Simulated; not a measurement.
# Al3CrB: what a guessed cell relaxes into, part 3 of 3

Where does this trial cell of Al3CrB go when cell and atoms are let free?

DFT PBE, scalar-relativistic, plane waves, PAW. The steps go on from the part before.

### Step 5. Full relaxation

The end of the coarse run is made exact in the group found at a tolerance of 0.06 Å and reduced to its primitive cell.

input.yaml reads:

```yaml
crystal:
  lattice:
    - [3.2589902185, 0.0, 0.0]
    - [0.0, 3.2589902185, 0.0]
    - [0.0, 0.0, 7.5947102743]
  atoms:
    - { symbol: Al, position: [0.0, 0.0, 0.3381721091] }
    - { symbol: Al, position: [0.0, 0.0, 0.6618278909] }
    - { symbol: Al, position: [0.0, 0.0, 0.0] }
    - { symbol: Cr, position: [0.5, 0.5, 0.0], spin: 2.15 }
    - { symbol: B, position: [0.5, 0.5, 0.5] }
basis:
  ecutwfc: 420
kpoints:
  mp_grid: { grid: [12, 12, 6] }
hamiltonian:
  xc: pbe
scf:
  occupations: { method: gaussian, width: 0.1 }
output:
  forces: true
  stress: true
  eigenvalues: true
  populations: true
  write_density: true
  write_potential: true
  elf: true
  volumetric_format: npy
magnetization:
  spin_polarized: true
relax:
  adjacent_minimum: "off"
  f_tol: 0.01
  max_steps: 80
  cell: { stress_tol: 0.05 }
```

Command:

```bash
dft run input.yaml --threads 1 --pin off --max-ram 2560MiB --backend cpu --events-out ev --progress --plain --runs-dir out
```

What it wrote:

```text
Warning: RAYON_NUM_THREADS=1 ignored (pool sized by the plan → 1); use --threads N
Engine: dft, x86_64-unknown-linux-gnu
Pseudopotentials: kind: paw
Pseudopotential: Al, paw, valence charge 3, recommended cutoff 420 eV (normal), Al.paw
Pseudopotential: Cr, paw, valence charge 14, recommended cutoff 420 eV (normal), Cr.paw
Pseudopotential: B, paw, valence charge 3, recommended cutoff 420 eV (normal), B.paw
Functional definition: PBE
  parameter kappa = 0.804
  parameter beta = 0.06672455060314922
  exchange = pbe_x(kappa = kappa, mu = beta*pi^2/3)
  correlation = pbe_c(beta = beta)
Crystal: 5 atoms, lattice volume = 80.664 Å³
Basis set: ecut = 420 eV, 1601 PW (Γ), exchange–correlation on 48×48×108 points (8 copies of the dense FFT grid, shifted against one another)
Bands: 20, of which v1, the nominal top of the filled ones, is band 13 counted from 1 (12 counted from 0)
Symmetry: 16 space group operations
Space group: P4/mmm (ITA 123), of the structure as read, at distance tolerance 4.3e-5 Å
Magnetic group: BNS 123.339 (UNI 999), of the structure as read, at distance tolerance 4.3e-5 Å
k-points: 112 of 864
Non-local potential: Al, projectors of the file, l = 0: 2, l = 1: 2, l = 2: 1
Non-local potential: Cr, projectors of the file, l = 0: 3, l = 1: 2, l = 2: 3, l = 3: 1
Non-local potential: B, projectors of the file, l = 0: 2, l = 1: 2, l = 2: 1
PAW form: soft (Blöchl's): semilocal exchange-correlation on the pseudo side does not see the compensation charge
PAW one-centre angular grid: Al, 110 points (default); XC on 64 Gauss nodes
PAW one-centre angular grid: Cr, 590 points (default); XC on 64 Gauss nodes
PAW one-centre angular grid: B, 110 points (default); XC on 64 Gauss nodes
Initial density: superposition of atomic densities (chi_scale 0.1, normalization cell)
Starting moments: Σ|m| = 2.15 μB on 1 of 5 sites
Initial wavefunctions: pseudopotential atomic-orbital guess
Functional: x = pbe(κ = 0.804, μ = 0.2195149727645171), c = pbe(β = 0.06672455060314922)
SCF iter   1: F=—  HF=-5143.167155 eV  |F-HF|=—  |Δ(HF+E_count)|=         —  Δρ=5.23e-2 (↑5.23e-2 ↓4.15e-2)  dr2=8.23e0  dr2_m=1.23e-1  M=1.807 μB ∫|m|=1.907 μB  β_m=0.30  ethr=3.10e-3  ⟨swp⟩=6.0  Hψ=22631  notcnv=0
Mixer restart at iter 1: flushing history
preconditioner: auto → Kerker (q_TF=auto, 2.259 Å⁻¹)  [metal: Δε(μ)=0.009 eV  Ē_g=6.031 eV  σ=0.100 eV  W_gap=0.05  n_scr=16 (ndim 8)  ℏωp=17.5 eV  f_vac=0.000  D(μ)=3.76/eV (n_scr^D=38)]
spin=Collinear: Kerker preconditioning applied to the charge; magnetization (m = ρ↑ − ρ↓) channel mixes plain (no charge-response kernel on spin).
SCF iter   2: F=—  HF=-5141.615094 eV  |F-HF|=—  |Δ(HF+E_count)|=    1.55e0  Δρ=2.28e-2 (↑1.71e-2 ↓2.28e-2)  dr2=1.64e0  dr2_m=6.21e-2  M=1.876 μB ∫|m|=2.016 μB  β_m=0.37  ethr=3.10e-3  ⟨swp⟩=2.8  Hψ=10626  notcnv=0  defer=330
SCF iter   3: F=—  HF=-5141.242934 eV  |F-HF|=—  |Δ(HF+E_count)|=   3.72e-1  Δρ=1.36e-2 (↑1.17e-2 ↓1.36e-2)  dr2=7.64e-1  dr2_m=3.53e-2  M=1.914 μB ∫|m|=2.087 μB  β_m=0.69  ethr=3.10e-3  ⟨swp⟩=2.1  Hψ=7535  notcnv=0  defer=316
SCF iter   4: F=—  HF=-5141.168969 eV  |F-HF|=—  |Δ(HF+E_count)|=   7.40e-2  Δρ=7.13e-3 (↑7.13e-3 ↓3.10e-3)  dr2=1.28e-1  dr2_m=1.07e-2  M=2.033 μB ∫|m|=2.225 μB  β_m=0.75  ethr=2.94e-3  ⟨swp⟩=2.4  Hψ=7239  notcnv=0  defer=316
SCF iter   5: F=—  HF=-5141.171943 eV  |F-HF|=—  |Δ(HF+E_count)|=         —  Δρ=8.62e-3 (↑8.05e-3 ↓8.62e-3)  dr2=3.24e-3  dr2_m=5.03e-2  M=2.339 μB ∫|m|=2.504 μB  β_m=0.75  ethr=4.92e-4  ⟨swp⟩=2.3  Hψ=7822  notcnv=0  defer=345
Mixer restart at iter 5: flushing history
SCF iter   6: F=—  HF=-5141.173649 eV  |F-HF|=—  |Δ(HF+E_count)|=   1.71e-3  Δρ=4.11e-3 (↑2.89e-3 ↓4.11e-3)  dr2=7.47e-3  dr2_m=8.77e-3  M=2.384 μB ∫|m|=2.553 μB  β_m=0.87  ethr=1.25e-5  ⟨swp⟩=2.0  Hψ=6505  notcnv=0  defer=338
SCF iter   7: F=—  HF=-5141.174311 eV  |F-HF|=—  |Δ(HF+E_count)|=   6.63e-4  Δρ=2.24e-3 (↑2.24e-3 ↓4.41e-4)  dr2=3.69e-3  dr2_m=8.30e-4  M=2.427 μB ∫|m|=2.604 μB  β_m=0.74  ethr=1.25e-5  ⟨swp⟩=2.0  Hψ=7955  notcnv=0  defer=338
SCF iter   8: F=—  HF=-5141.174355 eV  |F-HF|=—  |Δ(HF+E_count)|=   4.36e-5  Δρ=8.43e-4 (↑8.43e-4 ↓2.21e-4)  dr2=7.40e-4  dr2_m=1.84e-4  M=2.415 μB ∫|m|=2.594 μB  β_m=0.64  ethr=1.25e-5  ⟨swp⟩=2.0  Hψ=8397  notcnv=0  defer=331
SCF iter   9: F=—  HF=-5141.174220 eV  |F-HF|=—  |Δ(HF+E_count)|=   1.34e-4  Δρ=1.04e-4 (↑1.03e-4 ↓1.04e-4)  dr2=3.41e-5  dr2_m=9.13e-7  M=2.418 μB ∫|m|=2.598 μB  β_m=0.78  ethr=2.85e-6  ⟨swp⟩=2.1  Hψ=5471  notcnv=0  defer=330
SCF iter  10: F=—  HF=-5141.174276 eV  |F-HF|=—  |Δ(HF+E_count)|=   5.57e-5  Δρ=7.85e-5 (↑7.85e-5 ↓6.39e-5)  dr2=2.39e-5  dr2_m=2.77e-7  M=2.418 μB ∫|m|=2.598 μB  β_m=0.89  ethr=1.31e-7  ⟨swp⟩=2.0  Hψ=5498  notcnv=0  defer=330
SCF iter  11: F=—  HF=-5141.174281 eV  |F-HF|=—  |Δ(HF+E_count)|=   4.53e-6  Δρ=1.60e-5 (↑1.60e-5 ↓1.05e-5)  dr2=7.29e-7  dr2_m=3.42e-8  M=2.418 μB ∫|m|=2.598 μB  β_m=0.95  ethr=9.20e-8  ⟨swp⟩=2.1  Hψ=5540  notcnv=0  defer=330
SCF iter  12: F=—  HF=-5141.174281 eV  |F-HF|=—  |Δ(HF+E_count)|=   4.44e-8  Δρ=3.11e-6 (↑3.11e-6 ↓2.90e-6)  dr2=2.93e-8  dr2_m=2.53e-9  M=2.418 μB ∫|m|=2.598 μB  β_m=0.97  ethr=2.80e-9  ⟨swp⟩=2.3  Hψ=6035  notcnv=0  defer=330
SCF iter  13: F=-5141.174281 eV  HF=-5141.174281 eV  |F-HF|=1.31e-8  |Δ(HF+E_count)|=   5.42e-9  Δρ=2.35e-6 (↑2.35e-6 ↓9.59e-7)  dr2=1.48e-8  dr2_m=5.09e-10  M=2.418 μB ∫|m|=2.598 μB  ethr=1.13e-10  ⟨swp⟩=9.6  Hψ=26957  notcnv=0
SCF 1 converged in 13 iterations: F = -5141.174281 eV  dr2 = 1.48e-8
relax step   1: F+E_penalty+E_count = -5141.17428055 eV  Δ(F+E_penalty+E_count) = +0.000e0 eV  max|allowed force component| = 1.404e-1 eV/Å  Δτ_max = 0.0000 Å  P = +0.557 GPa  Ω = 80.664 Å³  (13 SCF iters, dr2 threshold 1.00e-7 eV, accepted)
[... 18 lines left out ...]
relax step   2: F+E_penalty+E_count = -5141.17725340 eV  Δ(F+E_penalty+E_count) = -2.973e-3 eV  max|allowed force component| = 1.923e-2 eV/Å  Δτ_max = 0.0073 Å  P = +0.225 GPa  Ω = 80.903 Å³  energy of the carried Pulay correction = -1.013e-4 eV  (10 SCF iters, dr2 threshold 5.00e-7 eV, accepted)
[... 14 lines left out ...]
relax step   3: F+E_penalty+E_count = -5141.17765465 eV  Δ(F+E_penalty+E_count) = -4.013e-4 eV  max|allowed force component| = 9.074e-4 eV/Å  Δτ_max = 0.0011 Å  P = -0.008 GPa  Ω = 81.134 Å³  energy of the carried Pulay correction = -1.988e-4 eV  (10 SCF iters, dr2 threshold 4.12e-7 eV, accepted)
[... 14 lines left out ...]
relax step   4: F+E_penalty+E_count = -5141.17786721 eV  Δ(F+E_penalty+E_count) = -2.126e-4 eV  max|allowed force component| = 9.353e-4 eV/Å  Δτ_max = 0.0000 Å  P = -0.005 GPa  Ω = 81.134 Å³  stress off target by 1.69e-2 GPa  SCF on the basis re-selected at this cell (its energy is not comparable with the rows above)  (10 SCF iters)
basis re-selected at this cell: Δ(F+E_penalty+E_count) = -2.126e-4 eV, ΔP = +0.003 GPa vs the last step (what re-selecting the basis moved, of the pressure what is left beyond the Pulay correction that the steps carried, after the strain that the cell walked since its last selection, with what the two solves' SCF thresholds leave and, on support functions, any second-order correction that the steps lacked; it is no measure of the basis error at this ecutwfc). This SCF's stress stands 1.69e-2 GPa from its target on what of the cell is left free (relax.cell.stress_tol is 5.00e-2 GPa) and its largest allowed force component is 9.35e-4 eV/Å (relax.f_tol is 1.00e-2 eV/Å): within both
SCF converged after 10 iterations
Magnetization: 2.4501 μB (14.2251 up, 11.7749 down)
Absolute magnetization: 2.6325 μB (∫|ρ↑−ρ↓|, with the PAW one-centre terms)
Spin contamination: 0.1592 ħ² per cell (⟨S²⟩ above its minimum at these occupations)
Per-site moments (μB) at R_I (Å): [(0.013251124571622546, 1.0174348802607664), (0.013251124571622499, 1.0174348802607664), (-0.036265188863956424, 0.9549932522993934), (2.055706929827724, 0.9549932522993934), (0.004966247919350796, 1.0820376822598106)]
Free energy (F): -5141.177867 eV
Harris-Foulkes:  -5141.177867 eV  (|F-HF|=1.36e-11)
Internal energy: -5141.162441 eV  (E = F + TS)
E sigma→0 (E₀):  -5141.170154 eV
Entropy (-TS):   -0.015426 eV (-3.085 meV/atom)
Fermi energy:    7.834558 eV
--- Per-component energies (eV) ---
  E_band       = -254.623793
  E_kinetic    = 450.989125
  E_local      = -2693.117816  (includes V_loc(G=0)·N_el)
  E_nonlocal   = 130.201085
  E_hartree    = 1207.151650
  E_xc         = -285.802237
  E_vxc        = -296.163051  (∫ρ·V_xc dr)
  E_paw        = -2680.598313  (= ΣΔE_a)
  E_vpaw       = -260.837030  (= ΣTr[D̂ρ^β])
  E_aug_tail   = 0.000357  (compensation charges beyond the density's cutoff)
  E_ewald      = -1269.986292
  E_smearing   = -0.015426  (= −TS)
  E_closure    = 0.000000  (closes the sum)
  Σ components = -5141.177867   (vs F -5141.177867, Δ=0.00e0)
--- Forces (eV/Å), atoms counted from 1 ---
  atom   1  Al     0.00000000     0.00000000     0.00093529
  atom   2  Al     0.00000000     0.00000000    -0.00093529
  atom   3  Al    -0.00000000     0.00000000     0.00000000
  atom   4  Cr    -0.00000000    -0.00000000     0.00000000
  atom   5  B     -0.00000000     0.00000000     0.00000000
  max |Σ_I F_I| component: 1.08e-19 eV/Å
--- Stress (GPa, compression-positive) ---
        0.000729       0.000000       0.000000
        0.000000       0.000729       0.000000
        0.000000       0.000000      -0.016902
  P = ⅓ Tr σ = -0.0051 GPa (-0.051 kbar)
--- Band table (eV; the first three rows and the last of 224) ---
  k-point 0 ↑: bands = ["-64.2254", "-35.9288", "-35.4766", "-35.4766", "-2.6100", "-0.2450", "1.0853", "5.4222", "5.6860", "6.9666", "6.9831", "7.0202", "7.0202", "8.3653", "8.3653", "9.6847", "10.6427", "12.1524", "12.1524", "12.9616"]
  k-point 1 ↑: bands = ["-64.2254", "-35.9288", "-35.4766", "-35.4766", "-2.5730", "-0.5067", "1.4883", "5.2384", "5.4225", "6.9666", "7.0136", "7.0136", "7.0636", "8.3855", "8.3855", "10.0044", "10.6864", "12.0424", "12.0424", "12.9440"]
  k-point 2 ↑: bands = ["-64.2254", "-35.9288", "-35.4766", "-35.4766", "-2.4874", "-0.8798", "2.2996", "4.3258", "5.4230", "6.9666", "7.0006", "7.0006", "7.1395", "8.4267", "8.4267", "10.3595", "11.1047", "11.8561", "11.8561", "12.9098"]
  k-point 111 ↓: bands = ["-61.9326", "-33.5977", "-33.5977", "-32.9952", "2.9409", "3.1832", "3.9600", "3.9600", "4.0956", "6.0128", "6.0128", "7.5067", "7.6613", "7.6613", "7.7352", "8.5696", "9.7895", "9.8288", "10.2610", "10.2610"]
--- Relaxed structure (3 steps of the walk, 3 accepted, 1 SCFs on fresh bases) ---
  F+E_penalty+E_count = -5141.17786721 eV   max|allowed force component| = 9.353e-4 eV/Å   (the final SCF, on the basis selected at the relaxed cell)
  cell:  # Å, volume = 81.1338 Å³
    - [3.27409553788265, 1.4526615260454754e-34, 0.0]
    - [1.4526615260454754e-34, 3.27409553788265, 0.0]
    - [0.0, 0.0, 7.568664638111141]
  atoms:
    - { symbol: Al, position: [-1.7220917683972266e-35, 1.4543134237134759e-36, 0.3370578616859084] }
    - { symbol: Al, position: [-2.968646131580206e-35, 5.263229533439244e-36, 0.6629421383140918] }
    - { symbol: Al, position: [-2.8301400912265413e-35, 5.147807833144524e-36, 0.0] }
    - { symbol: Cr, position: [0.5, 0.5, 0.0] }
    - { symbol: B, position: [0.5, 0.5, 0.5] }
--- Löwdin populations: 5 sites ---
  site symbol       q [e]    m [muB]
     0     Al      2.6189     0.0260
     1     Al      2.6189     0.0260
     2     Al      3.2855    -0.1630
     3     Cr     13.7214     2.5283
     4      B      3.5752     0.0143
  spilling = 0.006928 (of n_electrons = 26.000000)
```

It took 63 s on 1 thread of Intel Xeon 6975P-C (Granite Rapids), shared host; peak memory 0.64 GiB.

Step by step:

| step | energy from step 1 (eV/cell) | largest force component (eV/Å) | pressure (GPa) | volume (Å³) |
| --- | --- | --- | --- | --- |
| 1 | 0.0000 | 0.1404 | 0.56 | 80.66 |
| 2 | -0.0030 | 0.0192 | 0.22 | 80.90 |
| 3 | -0.0034 | 0.0009 | -0.01 | 81.13 |
| 4 | -0.0036 | 0.0009 | -0.01 | 81.13 |

Step 1 is the start. Step 4 repeats the geometry before it on a plane-wave basis chosen anew for that cell, so its energy need not be comparable with the rows above.

|  | before | after | change |
| --- | --- | --- | --- |
| a (Å) | 3.259 | 3.274 | +0.5 % |
| b (Å) | 3.259 | 3.274 | +0.5 % |
| c (Å) | 7.595 | 7.569 | -0.3 % |
| volume (Å³/atom) | 16.13 | 16.23 | +0.6 % |
| shortest distance (Å) | 2.304 | 2.315 | +0.5 % |
| space group (0.01 Å) | P4/mmm | P4/mmm | same |

Forces and stress were held to the start's 16 operations: a distortion of lower symmetry was not tested.

By site:

```
atom  moment in the atom's sphere (μB)  Löwdin electrons
 Al1                              0.01              2.62
 Al2                              0.01              2.62
 Al3                             -0.04              3.29
 Cr4                              2.06             13.72
  B5                              0.00              3.58
```

The Löwdin counts miss 0.18 of the 26 electrons, which the atomic orbitals do not span, so they are no charges.

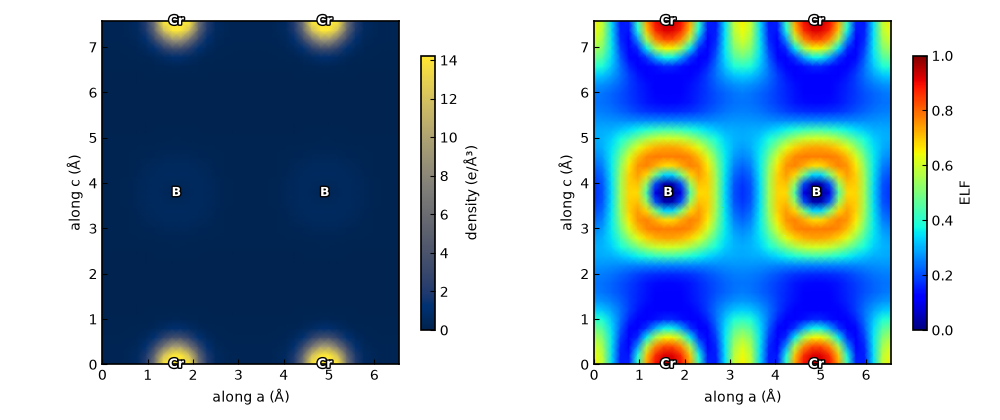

Density (left) and ELF (right) in a lattice plane of the grid's cell (edges 3.27 and 7.57 Å, at 0.500 of the third edge), which holds Cr and B. Only atoms in the plane are labelled; the density scale stops at 14.23 e/Å³. Both are smooth fields of the valence electrons: close to the nuclei they are not physical.

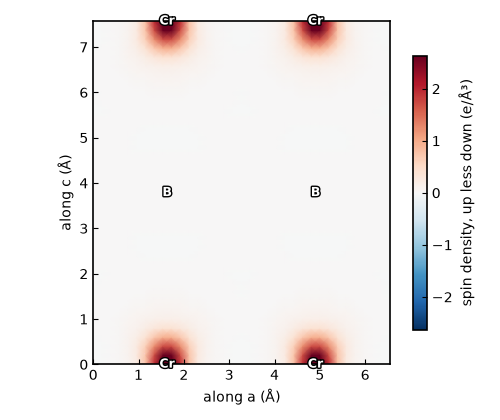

Spin density in a lattice plane of the grid's cell (edges 3.27 and 7.57 Å, at 0.500 of the third edge), which holds Cr and B.

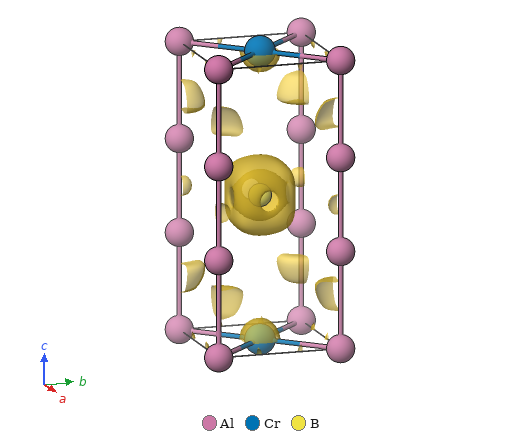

Surface of ELF = 0.72, drawn in one cell.

Outside the cores ELF peaks at 0.84 on the Al–Al line, 1.2 Å from Al; 0.78 in the shell around B, 0.8 Å from B; 0.72 beside Al, off the lines to its neighbours, 1.2 Å from Al.

### Step 6. Results

What follows sums up all 3 parts. Changes of volume or cell count from the first structure of part 1.

| quantity | value |
| --- | --- |
| symmetry at the end (tolerance 0.05 Å) | space group P4/mmm (No. 123) |
| conventional cell | a = 3.274 Å, b = 3.274 Å, c = 7.569 Å, α = 90.00°, β = 90.00°, γ = 90.00° |
| volume | 16.23 Å³/atom |
| energy over the elements | +1.00 eV/atom |
| gap on the mesh | none (metal) |
| total moment | 2.45 μB/cell |

The symmetry goes from space group Cmmm (No. 65) to space group P4/mmm (No. 123), and the volume per atom grows by 2.5 % from the first guess. The formation energy is positive, so the separate elements lie lower. No finished test with a distortion of lower symmetry is shown, so the end may be a saddle point. Other magnetic orders were not searched.
